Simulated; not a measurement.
## HfSi (model cell, started as CsCl type): a soft mode frozen in

Wanted: the energy along a soft mode of HfSi (model cell, started as CsCl type) and the structure at the end.

Calculated with an electronic-structure code; DFT LDA, scalar-relativistic, plane waves, PAW.

The structure was built from a prototype and need not be the compound's stable phase.

## Step 1: The structure

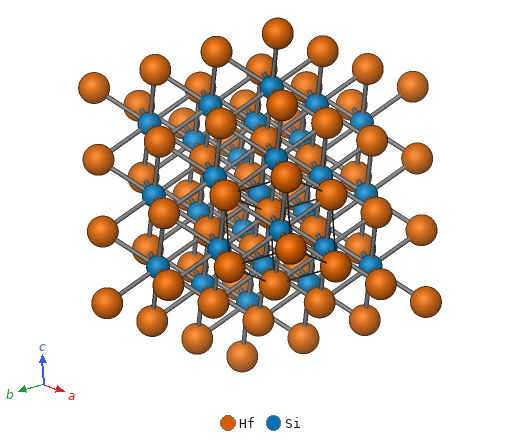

Start, viewed from a free direction; hafnium orange, silicon blue. 3×3×3 cells are drawn. Some periodic images of atoms are drawn too.

## Step 2: The dispersion

The cell comes from relaxations at this level that are not shown. Stability and thermal properties need the whole zone. Linear response on a 4×4×4 q mesh gives force constants as far as a supercell of that size would.

File input.yaml:

```yaml
crystal:
  lattice:
    - [3.2232760924, 0.0, 0.0]
    - [0.0, 3.2232760924, 0.0]
    - [0.0, 0.0, 3.2232760924]
  atoms:
    - { symbol: Hf, position: [0.0, 0.0, 0.0] }
    - { symbol: Si, position: [0.5, 0.5, 0.5] }
kpoints:
  mp_grid: { grid: [16, 16, 16] }
hamiltonian:
  xc: lda
scf:
  occupations: { method: methfessel_paxton, width: 0.2 }
output:
  eigenvalues: true
phonons:
  method: dfpt
  qmesh: [4, 4, 4]
  temperatures: { t_max: 1000, t_step: 50 }
  qpath:
    path:
      - [[0.0, 0.0, 0.0], [0.0, 0.5, 0.0], [0.5, 0.5, 0.0], [0.0, 0.0, 0.0], [0.5, 0.5, 0.5], [0.0, 0.5, 0.0]]
      - [[0.5, 0.5, 0.5], [0.5, 0.5, 0.0]]
    npoints: 10
```

On the command line:

```bash
$ dft run input.yaml --threads 4 --pin off --max-ram 7168MiB --backend cpu --events-out ev --progress --plain --runs-dir out
```

Numbers of over 12 decimals in the logs are rounded to 6 here.

Log:

```text
Engine: dft, aarch64-unknown-linux-gnu
Pseudopotentials: kind: paw
Pseudopotential: Hf, paw, valence charge 26, recommended cutoff 420 eV (normal), Hf.paw
Pseudopotential: Si, paw, valence charge 4, recommended cutoff 420 eV (normal), Si.paw
Functional definition: SPW92
  exchange = slater_x
  correlation = pw_c
Crystal: 2 atoms, lattice volume = 33.488 Å³
Basis set: ecut = 420 eV, 691 PW (Γ), exchange–correlation on 48×48×48 points (8 copies of the dense FFT grid, shifted against one another)
Bands: 19, of which v1, the nominal top of the filled ones, is band 15 counted from 1 (14 counted from 0)
Symmetry: 48 space group operations
k-points: 165 of 4096
Non-local potential: Hf, projectors of the file, l = 0: 3, l = 1: 2, l = 2: 2, l = 3: 3
Non-local potential: Si, projectors of the file, l = 0: 2, l = 1: 2, l = 2: 2
PAW form: soft (Blöchl's): semilocal exchange-correlation on the pseudo side does not see the compensation charge
PAW frozen core: Hf, regenerated for the run's functional, and the local potential with it (the file was generated under x = pbe(κ = 0.804, μ = 0.219515), c = pbe(β = 0.066725))
PAW frozen core: Si, regenerated for the run's functional, and the local potential with it (the file was generated under x = pbe(κ = 0.804, μ = 0.219515), c = pbe(β = 0.066725))
PAW one-centre angular grid: Hf, 590 points (default); XC on 64 Gauss nodes
PAW one-centre angular grid: Si, 110 points (default); XC on 64 Gauss nodes
Initial density: superposition of atomic densities (neutral atoms: chi_scale 0, normalization atom), corrected by the library's trained network
Initial wavefunctions: pseudopotential atomic-orbital guess
Functional: x = slater, c = lda
SCF iter   1: F=—  HF=-16086.157872 eV  |F-HF|=—  |Δ(HF+E_count)|=         —  Δρ=7.52e-3  dr2=2.16e-2  ethr=1.77e-3  ⟨swp⟩=4.9  Hψ=13126  notcnv=0
preconditioner: auto → none  [metal: Δε(μ)=0.015 eV  Ē_g=16.642 eV  σ=0.200 eV  W_gap=0.06  n_scr=6 (ndim 8)  ℏωp=34.0 eV  f_vac=0.000  D(μ)=2.45/eV (n_scr^D=26)  sad-step TF]
SCF iter   2: F=—  HF=-16086.154140 eV  |F-HF|=—  |Δ(HF+E_count)|=   3.73e-3  S|Δr|=    0.00e0  Δρ=4.27e-3  dr2=6.05e-3  ethr=7.20e-5  ⟨swp⟩=1.0  Hψ=4466  notcnv=0
SCF iter   3: F=—  HF=-16086.153340 eV  |F-HF|=—  |Δ(HF+E_count)|=   8.00e-4  S|Δr|=    0.00e0  Δρ=1.07e-3  dr2=2.73e-4  ethr=2.02e-5  ⟨swp⟩=2.0  Hψ=4942  notcnv=0
SCF iter   4: F=—  HF=-16086.152696 eV  |F-HF|=—  |Δ(HF+E_count)|=   6.44e-4  S|Δr|=    0.00e0  Δρ=2.79e-4  dr2=2.23e-5  ethr=9.12e-7  ⟨swp⟩=2.1  Hψ=5645  notcnv=0  defer=1
SCF iter   5: F=—  HF=-16086.152702 eV  |F-HF|=—  |Δ(HF+E_count)|=   6.47e-6  S|Δr|=    0.00e0  Δρ=7.24e-5  dr2=1.20e-6  ethr=7.42e-8  ⟨swp⟩=2.0  Hψ=5622  notcnv=0  defer=1
SCF iter   6: F=—  HF=-16086.152702 eV  |F-HF|=—  |Δ(HF+E_count)|=   2.16e-7  S|Δr|=    0.00e0  Δρ=1.80e-5  dr2=1.86e-7  ethr=4.00e-9  ⟨swp⟩=2.0  Hψ=5659  notcnv=0  defer=1
SCF iter   7: F=—  HF=-16086.152702 eV  |F-HF|=—  |Δ(HF+E_count)|=   4.61e-8  S|Δr|=    0.00e0  Δρ=1.02e-6  dr2=2.16e-10  ethr=6.19e-10  ⟨swp⟩=2.0  Hψ=3812  notcnv=0  defer=1
SCF iter   8: F=-16086.152702 eV  HF=-16086.152702 eV  |F-HF|=5.46e-12  |Δ(HF+E_count)|=  1.36e-10  S|Δr|=    0.00e0  Δρ=1.63e-7  dr2=5.43e-12  ethr=1.00e-12  ⟨swp⟩=4.4  Hψ=17026  notcnv=0
the search or the solves at the SCF's close seem to have found levels that the self-consistency loop had missed (the run counts 1). By its estimate they hold under 1e-12 electrons; where the run keeps them, the occupations were computed again with them
SCF 1 converged in 8 iterations: F = -16086.152702 eV  dr2 = 5.43e-12
  greatest PAW one-centre occupation: 0.998 electrons in one spin orbital (limit 2), on the Hf atom at site 0 (counted from 0), in its partial waves of l = 3
Initial density: read from a saved state, or passed on in memory by an earlier SCF of this step, an earlier step, the calling program or the single point that the run made first
iter 1 solved again at ethr=3.74e-9 eV; its pass at ethr=3.10e-3 eV (dr2=1.12e-6 eV) is discarded
SCF iter   1: F=—  HF=-16086.152702 eV  |F-HF|=—  |Δ(HF+E_count)|=         —  Δρ=1.60e-7  dr2=3.93e-12  ethr=3.74e-9  ⟨swp⟩=4.0  Hψ=23700  notcnv=0
eigensolver tolerance schedule: the retry pair's looser diagonalisation over-reported the residual by 286103.60 of it (diagonalisation noise at 0.53 of the residual, at the tolerance the schedule requests for it); recorded, not acted on — ethr = c·dr2/N_el stays at c = 1.0e-1
preconditioner: auto → none  [metal: Δε(μ)=0.008 eV  Ē_g=16.575 eV  σ=0.200 eV  W_gap=0.03  n_scr=6 (ndim 8)  ℏωp=34.0 eV  f_vac=0.000  D(μ)=2.49/eV (n_scr^D=26)]
SCF iter   2: F=-16086.152702 eV  HF=-16086.152702 eV  |F-HF|=5.46e-12  |Δ(HF+E_count)|=  8.20e-10  S|Δr|=    0.00e0  Δρ=5.69e-8  dr2=3.68e-13  ethr=1.00e-12  ⟨swp⟩=6.4  Hψ=14094  notcnv=0
SCF 2 converged in 2 iterations: F = -16086.152702 eV  dr2 = 3.68e-13
phonons: the bands overlap, so this run is a metal and interpolates without the dipole-dipole term. If the crystal is really an insulator or semiconductor, its LO-TO splitting is missing
NSCF: frozen V_eff on 165 k-points
NSCF: frozen V_eff on 405 k-points
DFPT response loops at q = (0, 0, 0) (fractional): preconditioner auto → Kerker (q_TF=auto, 2.679 Å⁻¹) (partly filled bands, converged f_vac=0.000); β = 1.00, the filter's whole step (`scf.mixing.beta` (0.50) is not read by the response loops under this deck's `scf.mixing.preconditioner`; to damp them name `kerker` or `kerker_dos`, under which they read `scf.mixing.beta`, and type it under 1.00, their step now; both keys bind the ground state too); Broyden in place of MSR1
NSCF: frozen V_eff on 2592 k-points
DFPT response loops at q = (0, 0, 0.25) (fractional): mixed as the last ones told, above
NSCF: frozen V_eff on 1458 k-points
DFPT response loops at q = (0, 0, -0.5) (fractional): mixed as the last ones told, above
NSCF: frozen V_eff on 4608 k-points
DFPT response loops at q = (0, 0.25, 0.25) (fractional): mixed as the last ones told, above
NSCF: frozen V_eff on 2592 k-points
DFPT response loops at q = (0, 0.25, -0.5) (fractional): mixed as the last ones told, above
NSCF: frozen V_eff on 1458 k-points
DFPT response loops at q = (0, -0.5, -0.5) (fractional): mixed as the last ones told, above
NSCF: frozen V_eff on 4352 k-points
DFPT response loops at q = (0.25, 0.25, 0.25) (fractional): mixed as the last ones told, above
NSCF: frozen V_eff on 4608 k-points
DFPT response loops at q = (0.25, 0.25, -0.5) (fractional): mixed as the last ones told, above
NSCF: frozen V_eff on 2592 k-points
DFPT response loops at q = (0.25, -0.5, -0.5) (fractional): mixed as the last ones told, above
NSCF: frozen V_eff on 810 k-points
DFPT response loops at q = (-0.5, -0.5, -0.5) (fractional): mixed as the last ones told, above
SCF converged after 8 iterations
Stability not checked: this state was not tested for a lower state beside it, because cold or Methfessel-Paxton smearing, or corrected tetrahedra, fill the levels in a way that the test cannot read (fill_not_monotonic; see scf.lower_state_search)
Free energy (F): -16086.152702 eV
Harris-Foulkes:  -16086.152702 eV  (|F-HF|=5.46e-12)
Internal energy: -16086.150960 eV  (E = F + TS)
E sigma→0 (E₀):  -16086.152267 eV
Entropy (-TS):   -0.001742 eV (-0.871 meV/atom)
Fermi energy:    17.583675 eV
--- Per-component energies (eV) ---
  E_band       = 28.411659
  E_kinetic    = 469.911748
  E_local      = -5805.736526  (includes V_loc(G=0)·N_el)
  E_nonlocal   = -1205.681736
  E_hartree    = 2737.794207
  E_xc         = -354.769985
  E_vxc        = -316.857872  (∫ρ·V_xc dr)
  E_paw        = -7171.960494  (= ΣΔE_a)
  E_vpaw       = 1411.187408  (= ΣTr[D̂ρ^β])
  E_aug_tail   = 0.000005  (compensation charges beyond the density's cutoff)
  E_ewald      = -4758.249752
  E_core_change = 2.541573  (= ΣΔE_core)
  E_smearing   = -0.001742  (= −TS)
  E_closure    = 0.000000  (closes the sum)
  Σ components = -16086.152702   (vs F -16086.152702, Δ=0.00e0)
--- Band table (eV; the first three rows and the last of 165) ---
  k-point 0: bands = [... 11 lower, 6.2285, 15.5915, 15.5915, 19.7303, 19.7303, 19.7303, 21.3995, 21.3995]
  k-point 1: bands = [... 11 lower, 6.2994, 15.5332, 15.6302, 19.4901, 19.4901, 19.5994, 21.4222, 21.6594]
  k-point 2: bands = [... 11 lower, 6.5086, 15.2948, 15.7438, 19.0018, 19.0018, 19.4196, 21.4877, 22.2123]
  k-point 164: bands = [... 11 lower, 12.8150, 12.8150, 12.8150, 13.3304, 21.2456, 21.2456, 21.2456, 24.0866]
--- Phonons (Γ-DFPT): 2 representative perturbations + reference (Σ response iterations 6) ---
  ASR residual: 6.300e-5 → 0.000e0 eV/Å²; symmetrization residual: 7.709e-7 eV/Å²
  ASR residual per site (eV/Å²): 6.30e-5 9.51e-6
  Γ frequencies (cm⁻¹): 0.00 0.00 0.00 224.55 224.55 224.55
--- Phonons (arbitrary-q DFPT): 10 irreducible q on the 4×4×4 mesh ---
  q = [0.0000, 0.0000, 0.0000] (star 1, of the zone-centre solve; hermiticity 3.43e-7, symmetrization 1.07e-12): -0.00 0.00 0.00 224.55 224.55 224.55
  q = [0.0000, 0.0000, 0.2500] (star 6, 4 solved perturbations in 4032 linear systems a pass and spin channel, the states on 1296 of 4096 k-point pairs; hermiticity 1.59e-7, symmetrization 2.96e-13): -70.40 -70.40 4.40 223.20 223.20 240.29
  q = [0.0000, 0.0000, -0.5000] (star 3, 4 solved perturbations in 2268 linear systems a pass and spin channel, the states on 729 of 4096 k-point pairs; hermiticity 2.64e-14, symmetrization 2.73e-12): -68.03 -68.03 106.28 195.73 195.73 212.36
  q = [0.0000, 0.2500, 0.2500] (star 12, 4 solved perturbations in 7056 linear systems a pass and spin channel, the states on 2304 of 4096 k-point pairs; hermiticity 1.75e-7, symmetrization 8.48e-14): -97.05 -43.93 88.01 199.69 219.38 250.17
  q = [0.0000, 0.2500, -0.5000] (star 12, 6 solved perturbations on 1296 of 4096 k-point pairs; hermiticity 5.68e-8, symmetrization 5.74e-14): -36.29 33.30 52.49 199.83 224.43 234.17
  q = [0.0000, -0.5000, -0.5000] (star 3, 4 solved perturbations in 2268 linear systems a pass and spin channel, the states on 729 of 4096 k-point pairs; hermiticity 5.44e-8, symmetrization 6.46e-13): -89.23 -89.23 31.79 147.63 247.18 247.18
  q = [0.2500, 0.2500, 0.2500] (star 8, 2 solved perturbations on 2176 of 4096 k-point pairs; hermiticity 1.52e-7, symmetrization 1.57e-12): -77.63 -77.63 55.80 179.09 220.19 220.19
  q = [0.2500, 0.2500, -0.5000] (star 12, 4 solved perturbations in 7056 linear systems a pass and spin channel, the states on 2304 of 4096 k-point pairs; hermiticity 2.77e-8, symmetrization 2.91e-12): -40.26 -32.34 78.06 192.83 208.22 234.01
  q = [0.2500, -0.5000, -0.5000] (star 6, 4 solved perturbations in 4032 linear systems a pass and spin channel, the states on 1296 of 4096 k-point pairs; hermiticity 5.50e-8, symmetrization 3.96e-13): 49.81 49.81 93.57 182.37 216.72 216.72
  q = [-0.5000, -0.5000, -0.5000] (star 1, 2 solved perturbations on 405 of 4096 k-point pairs; hermiticity 4.81e-14, symmetrization 1.81e-11): 98.29 98.29 98.29 152.10 152.10 152.10
  sum rule: each row above includes the acoustic sum rule's correction from the zone centre's row sums; it moved no ω² by more than (0.31 cm⁻¹)²
  mesh force constants: q→R imaginary residual 6.56e-18; ASR residual 6.300e-5 → 0.000e0 eV/Å²; symmetrization residual 3.553e-15 eV/Å²
  interpolated dispersion: 62 rows × 6 modes
  density of states and harmonic sums: on the 20×20×20 q-mesh, interpolated from the force constants of a 4×4×4 supercell (no non-analytic term)
  largest difference from the sums on the solved wave vectors: F 6.17e-3 eV, S 7.49e-6 and C_V 8.19e-7 eV/K
  zero-point energy: 0.045210 eV/cell   skipped modes (ω ≤ 0): 458, of them read as no rigid motion or as one in doubt: 455 (1.599e0 modes/cell left out, lowest -97.43 cm⁻¹)   left out of the sums: 2.67e-1 of the cell's modes: C_V's classical limit lies that fraction below 3 k_B per atom; for a crystal, a wire or a layer, F and S can be off by more, and a phonons.interpolated_qmesh denser along its periods is the remedy for the sampling
```

Elapsed: 11 min, on 4 threads of Arm Neoverse V2, shared host; peak memory 3.7 GiB.

This step gave:

| Quantity | Value |
| --- | --- |
| volume per atom | 16.74 Å³ |
| gap on the k-mesh | 0 eV |
| sum-rule residual before enforcement | 6.30e-5 eV/Å² |
| lowest frequency on the path | -97.05 cm⁻¹ |
| point group | m-3m |
| highest frequency on the path or at a solved wavevector | 250.2 cm⁻¹ |
| highest optical mode at the zone centre (no LO-TO term) | 224.6 cm⁻¹ |
| lowest optical zone-centre mode | 224.6 cm⁻¹ |
| lowest mode on the q mesh (acoustic modes at Γ apart) | -97.05 cm⁻¹ |

Frequencies (cm⁻¹) solved at each irreducible wavevector; negative means imaginary. Frequencies by wavevector, by row:

```csv
q in reciprocal lattice units,star,mode 1,mode 2,mode 3,mode 4,mode 5,mode 6
0 0 0,1,0,0,0,224.6,224.6,224.6
0 0 0.25,6,-70.4,-70.4,4.4,223.2,223.2,240.3
0 0 -0.5,3,-68,-68,106.3,195.7,195.7,212.4
0 0.25 0.25,12,-97,-43.9,88,199.7,219.4,250.2
0 0.25 -0.5,12,-36.3,33.3,52.5,199.8,224.4,234.2
0 -0.5 -0.5,3,-89.2,-89.2,31.8,147.6,247.2,247.2
0.25 0.25 0.25,8,-77.6,-77.6,55.8,179.1,220.2,220.2
0.25 0.25 -0.5,12,-40.3,-32.3,78.1,192.8,208.2,234
0.25 -0.5 -0.5,6,49.8,49.8,93.6,182.4,216.7,216.7
-0.5 -0.5 -0.5,1,98.3,98.3,98.3,152.1,152.1,152.1
```

Interpolated from a 4×4×4 q mesh. The phonon branches at the labelled points (cm⁻¹):

```csv
point,branch 1,branch 2,branch 3,branch 4,branch 5,branch 6
Γ,0,0,0,224,224,224
X,-68,-68,106,196,196,212
M,-89,-89,32,148,247,247
Γ,0,0,0,224,224,224
R,98,98,98,152,152,152
X,-68,-68,106,196,196,212
jump to R,98,98,98,152,152,152
M,-89,-89,32,148,247,247
```

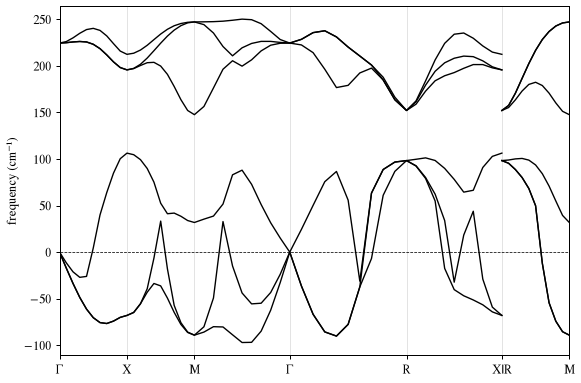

Phonon branches along the path.

Symmetry leaves 10 wavevectors to solve. The lowest mode among them, the acoustic zeros apart, lies at q = (0, 0.25, 0.25) and is imaginary, 97.0i cm⁻¹, so the energy falls along it.

## Step 3: The mode frozen in, largest atomic shift 0 Å

The mode followed lies at q = (0, 0.25, 0.25) with frequency 97.1i cm⁻¹, the softest among the wavevectors solved. At small amplitude the distorted cell has space group no. 51 by a symmetry search on the positions. The undistorted cell that holds it gives the zero of energy on the same k mesh.

System of this step: HfSi (model cell, started as CsCl type). The structure is cubic, space group Pm-3m (No. 221). Conventional cell: a = 3.223 Å, b = 3.223 Å, c = 3.223 Å, α = 90.00°, β = 90.00°, γ = 90.00°. Nearest to Hf lie 8 Si at 2.79 Å. Nearest to Si lie 8 Hf at 2.79 Å. Farther neighbours are not listed.

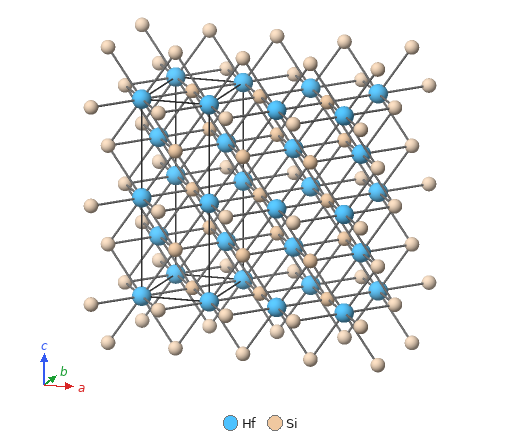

The cell of this step (hafnium blue, silicon light orange). 3×1×1 cells are drawn. Some periodic images of atoms are drawn too.

File input.yaml:

```yaml
crystal:
  lattice:
    - [3.2232760924, 0.0, 0.0]
    - [0.0, 3.2232760924, -3.2232760924]
    - [0.0, 6.4465521849, 6.4465521849]
  atoms:
    - { symbol: Hf, position: [0.0, 0.0, 0.0] }
    - { symbol: Hf, position: [0.0, 0.5, 0.25] }
    - { symbol: Hf, position: [0.0, 0.0, 0.5] }
    - { symbol: Hf, position: [0.0, 0.5, 0.75] }
    - { symbol: Si, position: [0.5, 0.0, 0.25] }
    - { symbol: Si, position: [0.5, 0.5, 0.5] }
    - { symbol: Si, position: [0.5, 0.0, 0.75] }
    - { symbol: Si, position: [0.5, 0.5, 0.0] }
kpoints:
  mp_grid: { grid: [12, 8, 4] }
hamiltonian:
  xc: lda
scf:
  occupations: { method: methfessel_paxton, width: 0.2 }
output:
  forces: true
  stress: true
  eigenvalues: true
```

Log:

```text
[...]
Crystal: 8 atoms, lattice volume = 133.953 Å³
Basis set: ecut = 420 eV, 2667 PW (Γ)
Bands: 72, of which v1, the nominal top of the filled ones, is band 60 counted from 1 (59 counted from 0)
Symmetry: 32 space group operations
[...]
k-points: 105 of 384
[...]
k-point 0: bands = [... 56 lower, 15.5916, 17.6511, 17.6511, 18.1332, 18.1332, 18.9616, 18.9616, 19.7313, ... 8 higher]
  k-point 1: bands = [... 56 lower, 16.1389, 17.5574, 17.5765, 18.1688, 18.3281, 18.7612, 18.9993, 19.0347, ... 8 higher]
  k-point 2: bands = [... 56 lower, 17.0216, 17.0216, 17.9695, 17.9695, 18.4093, 18.4093, 18.7470, 18.7470, ... 8 higher]
  k-point 104: bands = [... 56 lower, 16.6647, 16.6647, 16.6647, 16.6647, 18.6293, 18.6293, 18.6293, 18.6293, ... 8 higher]
[key lines of the parts left out:]
SCF converged after 8 iterations
Free energy (F): -64344.597355 eV
Fermi energy:    17.582013 eV
P = ⅓ Tr σ = 0.0430 GPa (0.430 kbar)
```

Elapsed: 16 s, on 4 threads; peak memory 0.96 GiB.

Numbers from this step:

| Property | Result |
| --- | --- |
| pressure | 0.04303 GPa |
| energy from the undistorted cell | 0 meV/atom |

The run ends at a pressure of 0.04 GPa.

## Step 4: The mode frozen in, largest atomic shift 0.6 Å

The atoms are moved along the unstable eigenvector, the largest shift by 0.6 Å, with the cell fixed.

input.yaml, the sections that differ from step 3:

```yaml
crystal:
  lattice:
    - [3.2232760924, 0.0, 0.0]
    - [0.0, 3.2232760924, -3.2232760924]
    - [0.0, 6.4465521849, 6.4465521849]
  atoms:
    - { symbol: Hf, position: [0.0, -0.0972237607, 0.0] }
    - { symbol: Hf, position: [0.0, 0.5, 0.25] }
    - { symbol: Hf, position: [0.0, 0.0972237607, 0.5] }
    - { symbol: Hf, position: [0.0, 0.5, 0.75] }
    - { symbol: Si, position: [0.5, 0.0, 0.25] }
    - { symbol: Si, position: [0.5, 0.6316251095, 0.5] }
    - { symbol: Si, position: [0.5, 0.0, 0.75] }
    - { symbol: Si, position: [0.5, 0.3683748905, 0.0] }
# kpoints, hamiltonian, scf, output: as in step 3
```

Log:

```text
[...]
Crystal: 8 atoms, lattice volume = 133.953 Å³
Basis set: ecut = 420 eV, 2667 PW (Γ)
Bands: 72, of which v1, the nominal top of the filled ones, is band 60 counted from 1 (59 counted from 0)
Symmetry: 8 space group operations
[...]
k-points: 105 of 384
[...]
k-point 0: bands = [... 56 lower, 15.9606, 17.5846, 17.6535, 18.2386, 18.2970, 18.8928, 18.8934, 18.9952, ... 8 higher]
  k-point 1: bands = [... 56 lower, 16.5304, 17.4728, 17.6027, 18.2766, 18.3941, 18.4517, 18.6709, 18.9779, ... 8 higher]
  k-point 2: bands = [... 56 lower, 17.1977, 17.1977, 17.7341, 17.7341, 18.4173, 18.4173, 18.6608, 18.6608, ... 8 higher]
  k-point 104: bands = [... 56 lower, 16.7528, 16.7528, 17.0786, 17.0786, 17.9134, 17.9134, 18.1402, 18.1402, ... 8 higher]
[key lines of the parts left out:]
SCF converged after 9 iterations
Free energy (F): -64345.238914 eV
Fermi energy:    17.692143 eV
P = ⅓ Tr σ = -1.2065 GPa (-12.065 kbar)
```

Elapsed: 16 s, on 4 threads; peak memory 0.97 GiB.

This step gave:

- pressure: -1.206 GPa
- energy from the undistorted cell: -80.77 meV/atom

The energy, extrapolated to zero smearing, is -80.77 meV/atom against the undistorted cell.

The run ends at a pressure of -1.21 GPa, with forces up to 0.95 eV/Å.

[end of part 1 of 3]

[Logs are printed without paths, hosts, clocks, repeated set-up lines and the standing remarks that a program may print on its own settings, such as how far it seeks lower states.]

[Hosts, paths, dates, database ids (printed as entryN), source tags and the programs' standing remarks are cut or masked in the printed files.]
